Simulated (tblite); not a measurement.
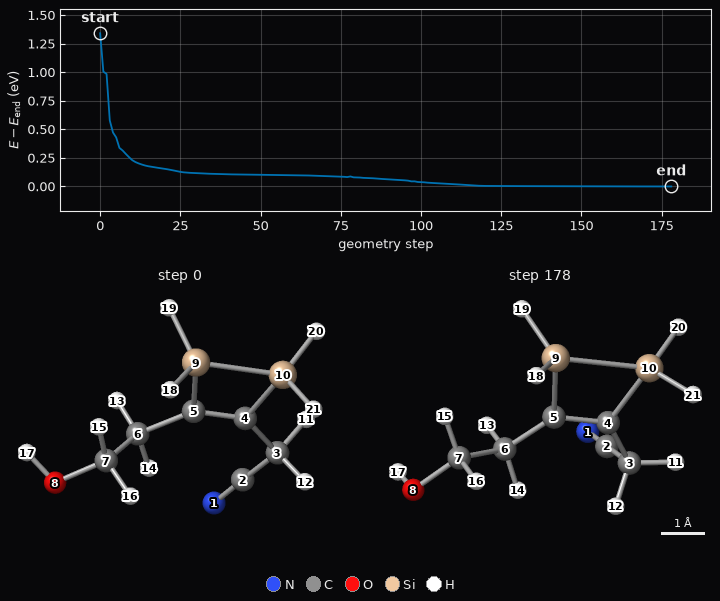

First and last geometry of a relaxation of C₆H₁₁NOSi₂, with the history of the run. The picture is a ball-and-stick view, seen from a free direction.

Theory: GFN2-xTB geometry optimisation, gas phase (tblite 0.8.0). 

### Read the history and describe the run.

It converged. After 178 geometry steps the energy has fallen by 1.342 eV. The atom that moves furthest after the best rigid fit is N1 (1.79 Å). By element the largest moves are N 1.79 Å, H 1.34 Å, C 0.83 Å, Si 0.27 Å, O 0.23 Å. Among the contacts that change: Si9–Si10 2.125 → 2.333 Å, C5–Si9 1.821 → 1.909 Å, C4–C5 1.272 → 1.347 Å, C3–H11 1.150 → 1.093 Å. Among the angles between lasting bonds that change: C3–C4–C5 135.6° → 125.5°, H20–Si10–H21 114.8° → 106.1°, Si9–Si10–H21 114.8° → 123.4°. Among other motions, torsion angles change about C3–C4 by about 65°, C7–O8 by about 40°. Cost: 3.4 s on 1 thread of Arm Neoverse N1 (shared host).
